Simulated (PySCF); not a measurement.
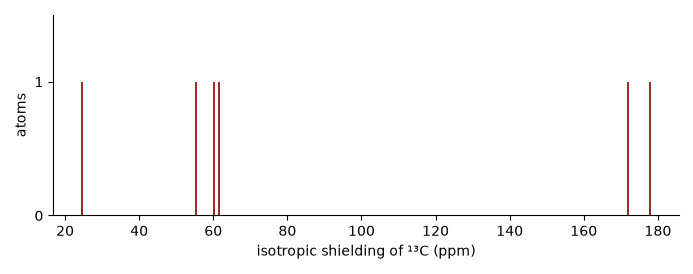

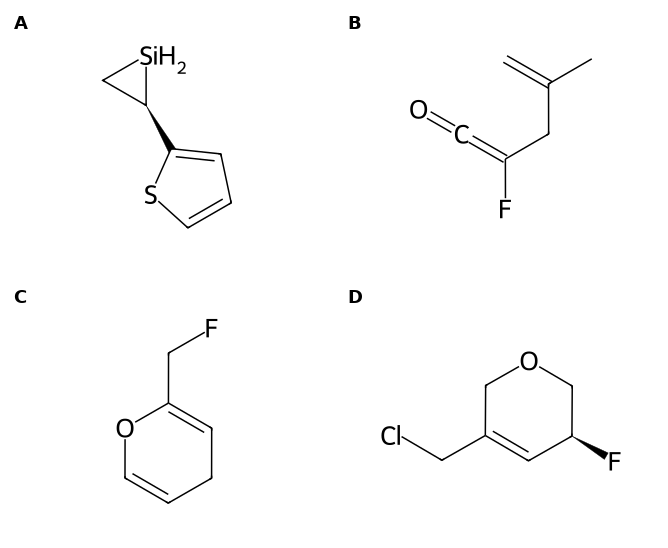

The sticks are computed shieldings of one of the molecules, for one fixed geometry (GFN2-xTB) with near-equal lines merged to their mean. Low shielding means a high chemical shift. Method: GIAO PBE0/pcSseg-1 NMR shielding, non-relativistic, gas phase (PySCF 2.14.0).

**Which molecule gives this pattern?**

A, `c1csc([C@H]2C[SiH2]2)c1`. Its 6 C atoms give lines at 24.5, 55.4, 60.2, 61.5, 172.0, 178.0 ppm.

The geometry is semi-empirical. Around Si such bond lengths and angles can be off by a tenth of an ångström or more and by several degrees, and values that hang on the shape move with them.

Timing: 4 timed runs behind this (PBE0/pcSseg-1 NMR shielding; inputs of 15 to 17 atoms) took 21 to 38 s of wall time each, on one thread of Arm Neoverse V2. The hosts were shared with other jobs.
